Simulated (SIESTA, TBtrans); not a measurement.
# 5 atomic layers of CdS(001), S-terminated, between Ag(100) leads (relaxed at zero bias, lead layers held): electron transport, first of a series, part 3 of 4

How does the conductance change along a series of junctions, the first being 5 atomic layers of CdS(001), S-terminated, between Ag(100) leads (relaxed at zero bias, lead layers held)? The current runs along the third cell vector; the first and last atoms are layers of the leads.

SIESTA 5.4.2 and TBtrans 5.4.2; PBE, numerical atomic orbitals (DZP), PseudoDojo norm-conserving files converted to PSML; Green functions with half-infinite leads (the session's first sound run).

So far. Step 3 (The electrode): SIESTA lists orbital radii in bohr. The longest on the lead's atoms, 6.90 bohr, is 3.65 Å, so two such orbitals overlap up to 7.30 Å; the nearest atoms of layers two apart are 10.58 Å apart. The projectors of the pseudopotentials let the Hamiltonian reach a little farther than the overlap. Step 4 (The junction at zero bias, 31 atoms, case layers 5): This run is periodic; the leads' self-energies come in only at the next step.

### 5. T(E) at 0 V, 31 atoms, case layers 5

This step: PBE, numerical atomic orbitals (DZP), PseudoDojo norm-conserving files converted to PSML; Hamiltonian of the periodic cell between leads' self-energies (TBtrans 5.4.2).

With the Hamiltonian fixed, the transmission follows on an energy grid along the real axis; no further self-consistency is needed.

TBT.fdf

```
TS.Voltage 0 eV
TBT.HS DEV.TSHS
%block TBT.k
  12 0 0 0.0
  0 12 0 0.0
  0 0 1 0.0
%endblock TBT.k
%block TBT.Contour.line
  from -1.02 eV to 1.02 eV
  delta 0.04 eV
  method mid-rule
%endblock TBT.Contour.line
TBT.T.Bulk true
TBT.DOS.Gf true
TBT.T.Eig 0
TBT.Elecs.Eta 0.0001 eV
%include DEV.fdf
```

On the command line:

```
$ OMP_NUM_THREADS=1 mpirun -n 4 tbtrans TBT.fdf > s0.tbt0.out
```

What it wrote:

```text
[set-up: chosen lines alone; mixer, timer, moment and ruler lines and repeats of a warning are left out throughout]
                           *  WELCOME TO TBtrans  *
reinit: Reading from file TBT.fdf
reinit: System Label: DEV
tbt: Number of transport k-points = 74
tbt: Electronic temperature (reference)             =  300.0000 K
tbt: No applied bias
tbt:           >> Electrodes <<
tbt: >> Left
tbt:   Chemical shift                               =    0.000000 eV
tbt:   Electronic temperature                       =  300.000000 K
tbt:   Electrode self-energy imaginary Eta          =  0.1000E-03 eV
tbt: >> Right
tbt:   Chemical shift                               =    0.000000 eV
tbt:   Electronic temperature                       =  300.000000 K
tbt:   Electrode self-energy imaginary Eta          =  0.1000E-03 eV
ts:              >> TBtrans contour <<
 Left principal cell is perfect!
 Right principal cell is perfect!
Region (15): [A]-device
  [ 9 -- 23 ]
  [ 1 -- 8 ]
  [ 9 -- 14 ]
  [ 24 -- 31 ]
  [ 17 -- 23 ]
Region (3): [TRI] device region
tbt: [memory] sum of electrode and sparse: 10.965 MB
tbt: Estimated file size of DEV.TBT.nc: 8.273 MB
[...]
Currents (ensure entire Fermi function window):
Left -> Right, V [V] / I [A]:  0.00000     V /  0.00000     A
Left -> Right, V [V] / P [W]:  0.00000     V /  0.00000     W
```

The job ended after 4.5 min (4 MPI ranks of Intel Xeon Gold 6455B (Sapphire Rapids), shared host; peak memory 0.24 GiB).

This step gave:

| Property | Result |
| --- | --- |
| transmission at the Fermi level | 0.03624 |
| open channels of the lead | 1.840 |
| conductance | 0.03629 G₀ |
| conductance per area | 1.63e13 S/m² |

One spin. Transmission against energy, zero at the Fermi level:

| energy (eV) | transmission |
| --- | --- |
| -1.000 | 0.0879 |
| -0.880 | 0.0614 |
| -0.760 | 0.0508 |
| -0.640 | 0.0450 |
| -0.520 | 0.0412 |
| -0.400 | 0.0386 |
| -0.280 | 0.0371 |
| -0.160 | 0.0363 |
| -0.040 | 0.0361 |
| 0.000 | 0.0362 |
| 0.040 | 0.0364 |
| 0.160 | 0.0373 |
| 0.280 | 0.0409 |
| 0.400 | 0.0460 |
| 0.520 | 0.0514 |
| 0.640 | 0.0581 |
| 0.760 | 0.0667 |
| 0.880 | 0.0786 |
| 1.000 | 0.0939 |

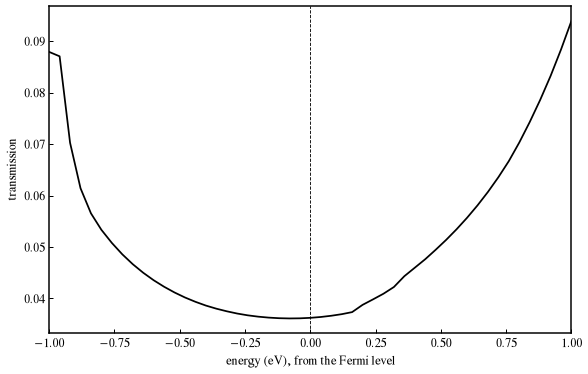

Transmission, plotted against energy.

At the mean Fermi level; k in fractions of b1, b2. Transmission by k, the first 40 of 74 rows:

| k1 | k2 | weight | t |
| --- | --- | --- | --- |
| -0.4167 | 0 | 0.01389 | 0.09357 |
| -0.3333 | 0 | 0.01389 | 0.09353 |
| -0.25 | 0 | 0.01389 | 0.1069 |
| -0.1667 | 0 | 0.01389 | 0.03318 |
| -0.08333 | 0 | 0.01389 | 0.2113 |
| 0 | 0 | 0.006944 | 0.3712 |
| 0.5 | 0 | 0.006944 | 0.09362 |
| -0.4167 | 0.08333 | 0.01389 | 0.057 |
| -0.3333 | 0.08333 | 0.01389 | 0.0543 |
| -0.25 | 0.08333 | 0.01389 | 0.05532 |
| -0.1667 | 0.08333 | 0.01389 | 0.01201 |
| -0.08333 | 0.08333 | 0.01389 | 0.1083 |
| 0 | 0.08333 | 0.01389 | 0.2116 |
| 0.08333 | 0.08333 | 0.01389 | 0.1083 |
| 0.1667 | 0.08333 | 0.01389 | 0.01201 |
| 0.25 | 0.08333 | 0.01389 | 0.05532 |
| 0.3333 | 0.08333 | 0.01389 | 0.0543 |
| 0.4167 | 0.08333 | 0.01389 | 0.057 |
| 0.5 | 0.08333 | 0.01389 | 0.0587 |
| -0.4167 | 0.1667 | 0.01389 | 0.01265 |
| -0.3333 | 0.1667 | 0.01389 | 0.01141 |
| -0.25 | 0.1667 | 0.01389 | 0.007837 |
| -0.1667 | 0.1667 | 0.01389 | 2.29e-4 |
| -0.08333 | 0.1667 | 0.01389 | 0.01209 |
| 0 | 0.1667 | 0.01389 | 0.0335 |
| 0.08333 | 0.1667 | 0.01389 | 0.01209 |
| 0.1667 | 0.1667 | 0.01389 | 2.29e-4 |
| 0.25 | 0.1667 | 0.01389 | 0.007837 |
| 0.3333 | 0.1667 | 0.01389 | 0.01141 |
| 0.4167 | 0.1667 | 0.01389 | 0.01265 |
| 0.5 | 0.1667 | 0.01389 | 0.0142 |
| -0.4167 | 0.25 | 0.01389 | 1.47e-4 |
| -0.3333 | 0.25 | 0.01389 | 8.22e-4 |
| -0.25 | 0.25 | 0.01389 | 1.08e-6 |
| -0.1667 | 0.25 | 0.01389 | 0.007746 |
| -0.08333 | 0.25 | 0.01389 | 0.05364 |
| 0 | 0.25 | 0.01389 | 0.1034 |
| 0.08333 | 0.25 | 0.01389 | 0.05364 |
| 0.1667 | 0.25 | 0.01389 | 0.007746 |
| 0.25 | 0.25 | 0.01389 | 1.08e-6 |

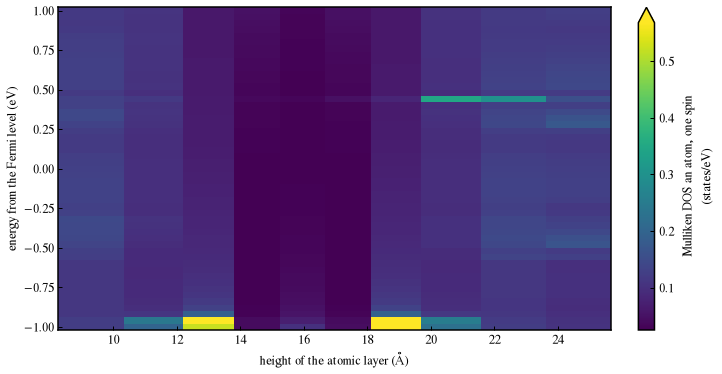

Mulliken DOS an atom, one spin over height of the atomic layer and energy from the Fermi level.

One spin. Open channels of the lead against energy, zero at the Fermi level:

| energy (eV) | open channels of the lead |
| --- | --- |
| -1.000 | 1.53 |
| -0.880 | 1.56 |
| -0.760 | 1.67 |
| -0.640 | 1.67 |
| -0.520 | 1.70 |
| -0.400 | 1.76 |
| -0.280 | 1.78 |
| -0.160 | 1.84 |
| -0.040 | 1.84 |
| 0.000 | 1.84 |
| 0.040 | 1.84 |
| 0.160 | 1.78 |
| 0.280 | 1.92 |
| 0.400 | 1.98 |
| 0.520 | 1.92 |
| 0.640 | 1.92 |
| 0.760 | 1.92 |
| 0.880 | 1.98 |
| 1.000 | 1.92 |

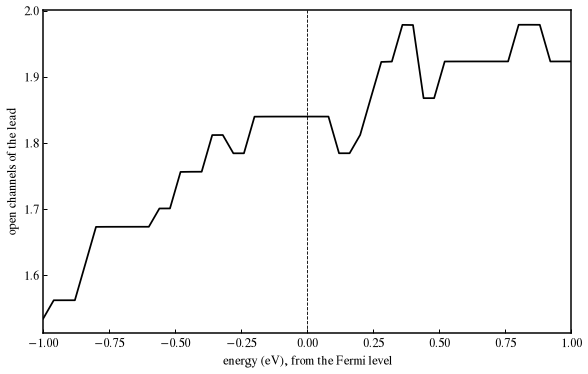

Open channels of the lead, plotted against energy.

One spin; device region. The density of states, device by energy, zero at the Fermi level; read off at these points:

| energy (eV) | density of states, device (states/eV) |
| --- | --- |
| -1.000 | 2.87 |
| -0.960 | 3.32 |
| -0.880 | 1.38 |
| -0.760 | 1.31 |
| -0.640 | 1.27 |
| -0.520 | 1.37 |
| -0.440 | 1.54 |
| -0.400 | 1.50 |
| -0.280 | 1.37 |
| -0.160 | 1.40 |
| -0.040 | 1.39 |
| 0.000 | 1.37 |
| 0.040 | 1.36 |
| 0.160 | 1.28 |
| 0.280 | 1.51 |
| 0.400 | 1.39 |
| 0.440 | 2.36 |
| 0.520 | 1.44 |
| 0.640 | 1.40 |
| 0.760 | 1.37 |
| 0.880 | 1.34 |
| 1.000 | 1.38 |

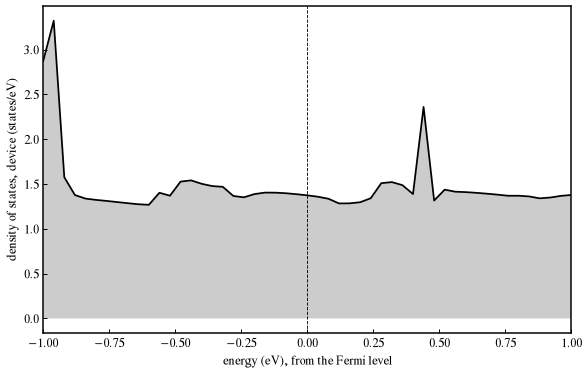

Density of states, device, plotted against energy.

The conductance is 0.0363 G0. By hand: With G0 = 2e²/h = 77.48 µS, G = 0.0363 × 77.48 µS = 2.81 µS, a resistance of 356 kΩ a cell. Per area that is a resistance of 0.0612 Ω µm². The largest transmission lies at normal incidence, 0.37.

### 6. Self-consistent junction, 0 V, 35 atoms, case layers 9

This step: PBE, numerical atomic orbitals (DZP), PseudoDojo norm-conserving files converted to PSML; periodic run of the junction (SIESTA 5.4.2).

System of this step: 9 atomic layers of CdS(001), S-terminated, between Ag(100) leads as built, then relaxed. The cell holds 35 atoms: 26 Ag, 5 S and 4 Cd. Its edges and angles: a = 4.150 Å, b = 4.150 Å, c = 39.974 Å, α = 90.0°, β = 90.0°, γ = 90.0°. Regions: left electrode layer, 8 atoms (8 Ag); scattering region, 19 atoms (10 Ag, 5 S and 4 Cd); right electrode layer, 8 atoms (8 Ag). The structure's axis is c.

Changed here: layers 9.

DEV.fdf

```
SystemLabel DEV
NumberOfAtoms 35
NumberOfSpecies 3
%block ChemicalSpeciesLabel
  1 47 Ag
  2 16 S
  3 48 Cd
%endblock ChemicalSpeciesLabel
LatticeConstant 1.0 Ang
%block LatticeVectors
  4.150000 0.000000 0.000000
  0.000000 4.150000 0.000000
  0.000000 0.000000 39.974272
%endblock LatticeVectors
AtomicCoordinatesFormat Ang
%block AtomicCoordinatesAndAtomicSpecies
  0.000000 0.000000 1.037500 1
  2.075000 2.075000 1.037500 1
  2.075000 0.000000 3.112500 1
  0.000000 2.075000 3.112500 1
  0.000000 0.000000 5.187500 1
  2.075000 2.075000 5.187500 1
  2.075000 0.000000 7.262500 1
  0.000000 2.075000 7.262500 1
  0.000000 -0.000000 9.281590 1
  2.075000 2.075000 9.293218 1
  2.075000 -0.000000 11.262326 1
  0.000000 2.075000 11.463409 1
  0.000000 -0.000000 13.064377 2
  2.075000 0.000000 14.566973 3
  2.075000 2.075000 16.018409 2
  -0.000000 2.075000 17.483379 3
  0.000000 -0.000000 18.949408 2
  2.075000 -0.000000 20.414520 3
  2.075000 2.075000 21.880567 2
  -0.000000 2.075000 23.330271 3
  -0.000000 0.000000 24.835553 2
  2.075000 -0.000000 26.434377 1
  0.000000 2.075000 26.637580 1
  0.000000 -0.000000 28.628013 1
  2.075000 2.075000 28.610908 1
  2.075000 -0.000000 30.661334 1
  -0.000000 2.075000 30.659411 1
  0.000000 0.000000 32.711772 1
  2.075000 2.075000 32.711772 1
  2.075000 0.000000 34.786772 1
  0.000000 2.075000 34.786772 1
  0.000000 0.000000 36.861772 1
  2.075000 2.075000 36.861772 1
  2.075000 0.000000 38.936772 1
  0.000000 2.075000 38.936772 1
%endblock AtomicCoordinatesAndAtomicSpecies
XC.Functional GGA
XC.Authors PBE
PAO.BasisSize DZP
PAO.EnergyShift 0.01 Ry
PAO.SplitNorm 0.15
Mesh.Cutoff 300 Ry
ElectronicTemperature 300 K
Spin non-polarized
MaxSCFIterations 200
SCF.MustConverge true
SCF.DM.Tolerance 0.0001
SCF.H.Tolerance 0.001 eV
SCF.Mixer.Method Pulay
SCF.Mixer.Weight 0.05
SCF.Mixer.History 10
WriteMullikenPop 1
%block kgrid.MonkhorstPack
  6 0 0 0.0
  0 6 0 0.0
  0 0 2 0.0
%endblock kgrid.MonkhorstPack
%block TS.Elecs
  Left
  Right
%endblock TS.Elecs
%block TS.Elec.Left
  HS ELEC.TSHS
  DM-init bulk
  chemical-potential Left
  semi-inf-direction -A3
  electrode-position 1
  bulk true
  Eta 0.0001 eV
  Out-of-core true
  tbt.Out-of-core false
%endblock TS.Elec.Left
%block TS.Elec.Right
  HS ELEC.TSHS
  DM-init bulk
  chemical-potential Right
  semi-inf-direction +A3
  electrode-position end -1
  bulk true
  Eta 0.0001 eV
  Out-of-core true
  tbt.Out-of-core false
%endblock TS.Elec.Right
%block TS.ChemPots
  Left
  Right
%endblock TS.ChemPots
%block TS.ChemPot.Left
  mu V/2
  contour.eq
    begin
      C-Left
      T-Left
    end
%endblock TS.ChemPot.Left
%block TS.Contour.C-Left
  part circle
  from -130.0 eV + V/2 to -10 kT + V/2
  points 40
  method g-legendre
%endblock TS.Contour.C-Left
%block TS.Contour.T-Left
  part tail
  from prev to inf
  points 10
  method g-fermi
%endblock TS.Contour.T-Left
%block TS.ChemPot.Right
  mu -V/2
  contour.eq
    begin
      C-Right
      T-Right
    end
%endblock TS.ChemPot.Right
%block TS.Contour.C-Right
  part circle
  from -130.0 eV - V/2 to -10 kT - V/2
  points 40
  method g-legendre
%endblock TS.Contour.C-Right
%block TS.Contour.T-Right
  part tail
  from prev to inf
  points 10
  method g-fermi
%endblock TS.Contour.T-Right
TS.Elecs.Neglect.Principal true
TS.Contours.Eq.Pole 2.5 eV
%block TS.Contours.nEq
  neq
%endblock TS.Contours.nEq
%block TS.Contour.nEq.neq
  part line
  from -|V|/2 - 5 kT to |V|/2 + 5 kT
  delta 0.02 eV
  method mid-rule
%endblock TS.Contour.nEq.neq
Diag.ParallelOverK true
SaveElectrostaticPotential true
DM.UseSaveDM true
SolutionMethod diagon
TS.HS.Save true
```

On the command line:

```
$ OMP_NUM_THREADS=1 mpirun -n 4 siesta DEV.fdf > s1.scf0.out
```

What it wrote:

```text
[...]
initatomlists: Number of atoms, orbitals, and projectors:     35   635   630
siesta: k-grid: Number of k-points = 46
Attempting to read DM from file... Failed...
InitMesh: MESH = 48 x 48 x 432 = 995328
[...]
iscf     Eharris(eV)        E_KS(eV)     FreeEng(eV)     dDmax    Ef(eV) dHmax(eV)
[...]
scf:   23  -130228.067894  -130228.067892  -130228.080774  0.000170 -2.432103  0.004651
   scf:   24  -130228.067895  -130228.067894  -130228.080776  0.000160 -2.432422  0.001495
   scf:   25  -130228.067895  -130228.067895  -130228.080777  0.000052 -2.432514  0.001180
   scf:   26  -130228.067896  -130228.067895  -130228.080777  0.000089 -2.432638  0.000653
[...]
SCF Convergence by DM+H criterion
max |DM_out - DM_in|         :     0.0000890040
max |H_out - H_in|      (eV) :     0.0006525274
SCF cycle converged after 26 iterations
siesta:         Total = -130228.067895
siesta:         Fermi =      -2.432638
Job completed
```

The job ended after 4.4 min (4 MPI ranks; peak memory 1.4 GiB).

This step gave:

```yaml
free_energy: -130228.0808 eV
fermi_energy: -2.433 eV
orbitals: 635
lead_step: -0.02200 eV
```

Counted from each run's Fermi level, the end layer's on-site energies lie 0.022 eV from those of the bulk electrode, a small step on average.

### 7. Transmission at zero bias, 35 atoms, case layers 9

This step: PBE, numerical atomic orbitals (DZP), PseudoDojo norm-conserving files converted to PSML; Hamiltonian of the periodic cell between leads' self-energies (TBtrans 5.4.2).

TBT.fdf is that of step 5.

On the command line:

```
$ OMP_NUM_THREADS=1 mpirun -n 4 tbtrans TBT.fdf > s1.tbt0.out
```

What it wrote:

```text
[set-up: chosen lines alone; mixer, timer, moment and ruler lines and repeats of a warning are left out throughout]
                           *  WELCOME TO TBtrans  *
reinit: Reading from file TBT.fdf
reinit: System Label: DEV
tbt: Number of transport k-points = 74
tbt: Electronic temperature (reference)             =  300.0000 K
tbt: No applied bias
tbt:           >> Electrodes <<
tbt: >> Left
tbt:   Chemical shift                               =    0.000000 eV
tbt:   Electronic temperature                       =  300.000000 K
[...]
tbt:   Electronic temperature                       =  300.000000 K
tbt:   Electrode self-energy imaginary Eta          =  0.1000E-03 eV
ts:              >> TBtrans contour <<
 Left principal cell is perfect!
 Right principal cell is perfect!
Region (19): [A]-device
  [ 9 -- 27 ]
  [ 1 -- 8 ]
  [ 9 -- 14 ]
  [ 28 -- 35 ]
  [ 21 -- 27 ]
Region (4): [TRI] device region
tbt: [memory] sum of electrode and sparse: 11.451 MB
tbt: Estimated file size of DEV.TBT.nc: 9.194 MB
[...]
Currents (ensure entire Fermi function window):
Left -> Right, V [V] / I [A]:  0.00000     V /  0.00000     A
Left -> Right, V [V] / P [W]:  0.00000     V /  0.00000     W
```

The job ended after 4.5 min (4 MPI ranks; peak memory 0.24 GiB).

One spin. Transmission against energy, zero at the Fermi level:

| energy (eV) | transmission |
| --- | --- |
| -1.000 | 0.00660 |
| -0.800 | 0.00382 |
| -0.600 | 0.00282 |
| -0.400 | 0.00246 |
| -0.200 | 0.00252 |
| 0.000 | 0.00302 |
| 0.200 | 0.00437 |
| 0.400 | 0.00782 |
| 0.600 | 0.0166 |
| 0.800 | 0.0365 |
| 1.000 | 0.0615 |

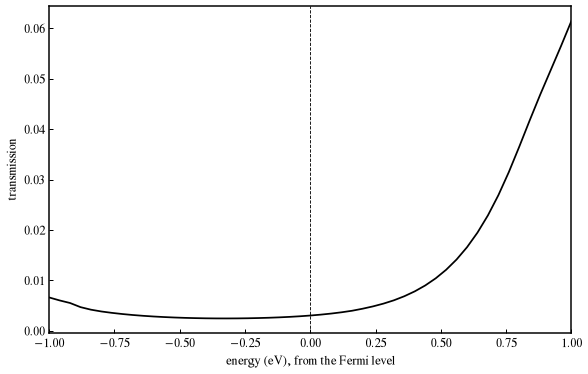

Transmission, plotted against energy.

The conductance is 0.00304 G0, 0.084 times that of the case layers 5. The thermopower is negative, since T(E) rises through the Fermi level. By hand: Mott's formula S = −(π²k²T/3e) d ln T/dE has the factor 7.33 µV/K × eV at 300 K; T(−0.05 eV) = 0.002839 and T(+0.05 eV) = 0.003248 give a slope of 1.34 per eV and S ≈ -9.84 µV/K, against -10.0 from the full integral. Per area that is a resistance of 0.731 Ω µm².

### 8. T(E) at 0 V, 39 atoms, case layers 13

System of this step: 13 atomic layers of CdS(001), S-terminated, between Ag(100) leads as built, then relaxed. The cell holds 39 atoms: 26 Ag, 7 S and 6 Cd. Its edges and angles: a = 4.150 Å, b = 4.150 Å, c = 45.978 Å, α = 90.0°, β = 90.0°, γ = 90.0°. Regions: left electrode layer, 8 atoms (8 Ag); scattering region, 23 atoms (10 Ag, 7 S and 6 Cd); right electrode layer, 8 atoms (8 Ag). The structure's axis is c.

Changed here: layers 13. The self-consistent run for this step, of the same form as before, is left out; it ended after 25 cycles.

TBT.fdf is that of step 7.

On the command line:

```
$ OMP_NUM_THREADS=1 mpirun -n 4 tbtrans TBT.fdf > s2.tbt0.out
```

What it wrote:

```text
[set-up: chosen lines alone; mixer, timer, moment and ruler lines and repeats of a warning are left out throughout]
                           *  WELCOME TO TBtrans  *
reinit: Reading from file TBT.fdf
reinit: System Label: DEV
tbt: Number of transport k-points = 74
tbt: Electronic temperature (reference)             =  300.0000 K
tbt: No applied bias
tbt:           >> Electrodes <<
tbt: >> Left
tbt:   Chemical shift                               =    0.000000 eV
tbt:   Electronic temperature                       =  300.000000 K
[...]
tbt:   Electronic temperature                       =  300.000000 K
tbt:   Electrode self-energy imaginary Eta          =  0.1000E-03 eV
ts:              >> TBtrans contour <<
 Left principal cell is perfect!
 Right principal cell is perfect!
Region (23): [A]-device
  [ 9 -- 31 ]
  [ 1 -- 8 ]
  [ 9 -- 14 ]
  [ 32 -- 39 ]
  [ 25 -- 31 ]
Region (5): [TRI] device region
tbt: [memory] sum of electrode and sparse: 11.965 MB
tbt: Estimated file size of DEV.TBT.nc: 10.116 MB
[...]
Currents (ensure entire Fermi function window):
Left -> Right, V [V] / I [A]:  0.00000     V /  0.00000     A
Left -> Right, V [V] / P [W]:  0.00000     V /  0.00000     W
```

The job ended after 4.4 min (4 MPI ranks; peak memory 0.25 GiB).

One spin. Transmission against energy, zero at the Fermi level:

| energy (eV) | transmission |
| --- | --- |
| -1.000 | 0.00102 |
| -0.920 | 7.8e-4 |
| -0.800 | 5.5e-4 |
| -0.720 | 4.8e-4 |
| -0.600 | 4.2e-4 |
| -0.520 | 4.0e-4 |
| -0.400 | 4.2e-4 |
| -0.320 | 4.6e-4 |
| -0.200 | 5.7e-4 |
| -0.120 | 7.0e-4 |
| 0.000 | 0.00108 |
| 0.120 | 0.00195 |
| 0.200 | 0.00316 |
| 0.320 | 0.00691 |
| 0.400 | 0.0102 |
| 0.480 | 0.0144 |
| 0.600 | 0.0314 |
| 0.720 | 0.0300 |
| 0.800 | 0.0416 |
| 0.840 | 0.0448 |
| 0.880 | 0.0386 |
| 1.000 | 0.0395 |

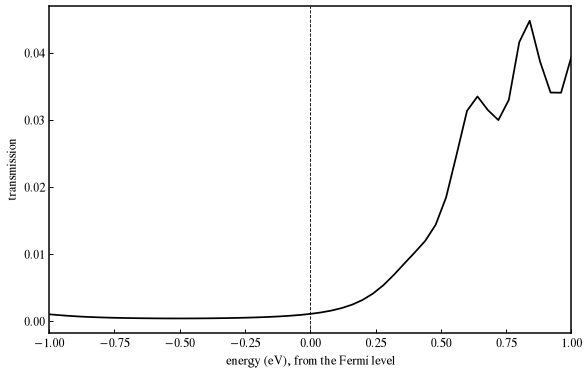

Transmission against energy.

The conductance is 0.00112 G0, 0.031 times that of the case layers 5. The thermopower is negative, since T(E) rises through the Fermi level. A single transverse k-point gives 74 % of T at the Fermi level, so the value hangs on the mesh. Per area that is a resistance of 1.99 Ω µm².

### 9. T(E) at 0 V, 43 atoms, case layers 17

System of this step: 17 atomic layers of CdS(001), S-terminated, between Ag(100) leads as built, then relaxed. The cell holds 43 atoms: 26 Ag, 9 S and 8 Cd. Its edges and angles: a = 4.150 Å, b = 4.150 Å, c = 51.982 Å, α = 90.0°, β = 90.0°, γ = 90.0°. Regions: left electrode layer, 8 atoms (8 Ag); scattering region, 27 atoms (10 Ag, 9 S and 8 Cd); right electrode layer, 8 atoms (8 Ag). The structure's axis is c.

Changed here: layers 17. The self-consistent run for this step, of the same form as before, is left out; it ended after 25 cycles.

TBT.fdf is that of step 8.

On the command line:

```
$ OMP_NUM_THREADS=1 mpirun -n 4 tbtrans TBT.fdf > s3.tbt0.out
```

What it wrote:

```text
[set-up: chosen lines alone; mixer, timer, moment and ruler lines and repeats of a warning are left out throughout]
                           *  WELCOME TO TBtrans  *
reinit: Reading from file TBT.fdf
reinit: System Label: DEV
tbt: Number of transport k-points = 74
tbt: Electronic temperature (reference)             =  300.0000 K
tbt: No applied bias
tbt:           >> Electrodes <<
tbt: >> Left
tbt:   Chemical shift                               =    0.000000 eV
tbt:   Electronic temperature                       =  300.000000 K
[...]
tbt:   Electronic temperature                       =  300.000000 K
tbt:   Electrode self-energy imaginary Eta          =  0.1000E-03 eV
ts:              >> TBtrans contour <<
 Left principal cell is perfect!
 Right principal cell is perfect!
Region (27): [A]-device
  [ 9 -- 35 ]
  [ 1 -- 8 ]
  [ 9 -- 14 ]
  [ 36 -- 43 ]
  [ 29 -- 35 ]
Region (6): [TRI] device region
tbt: [memory] sum of electrode and sparse: 12.477 MB
tbt: Estimated file size of DEV.TBT.nc: 11.038 MB
[...]
Currents (ensure entire Fermi function window):
Left -> Right, V [V] / I [A]:  0.00000     V /  0.00000     A
Left -> Right, V [V] / P [W]:  0.00000     V /  0.00000     W
```

The job ended after 4.4 min (4 MPI ranks; peak memory 0.25 GiB).

One spin. Table of transmission by energy, zero at the Fermi level:

| energy (eV) | transmission |
| --- | --- |
| -1.000 | 2.8e-4 |
| -0.920 | 1.9e-4 |
| -0.800 | 1.3e-4 |
| -0.720 | 1.1e-4 |
| -0.600 | 9.3e-5 |
| -0.520 | 9.2e-5 |
| -0.400 | 1.0e-4 |
| -0.320 | 1.2e-4 |
| -0.200 | 1.8e-4 |
| -0.120 | 2.6e-4 |
| 0.000 | 5.6e-4 |
| 0.120 | 0.00172 |
| 0.200 | 0.00437 |
| 0.320 | 0.00708 |
| 0.400 | 0.00705 |
| 0.480 | 0.0193 |
| 0.520 | 0.0305 |
| 0.600 | 0.0180 |
| 0.720 | 0.0281 |
| 0.760 | 0.0395 |
| 0.800 | 0.0281 |
| 0.880 | 0.0278 |
| 1.000 | 0.0582 |

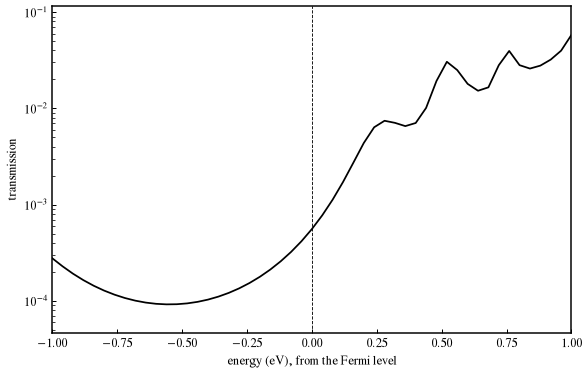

Transmission against energy.

The conductance is 6.2e-4 G0, 0.017 times that of the case layers 5. That is a thermal mean; T at the Fermi level itself gives 5.6e-4 G0. The thermopower is negative, since T(E) rises through the Fermi level. A single transverse k-point gives 91 % of T at the Fermi level, so the value hangs on the mesh. Per area that is a resistance of 3.59 Ω µm².

[end of part 3 of 4]

[Logs are printed without paths, hosts, clocks, repeated set-up lines and the standing remarks that a program may print on its own settings, such as how far it seeks lower states.]

[Hosts, paths, dates, database ids (printed as entryN), source tags and the programs' standing remarks are cut or masked in the printed files.]

[The hand estimate by Mott's formula is printed only where it lies within 25 % of the full integral.]
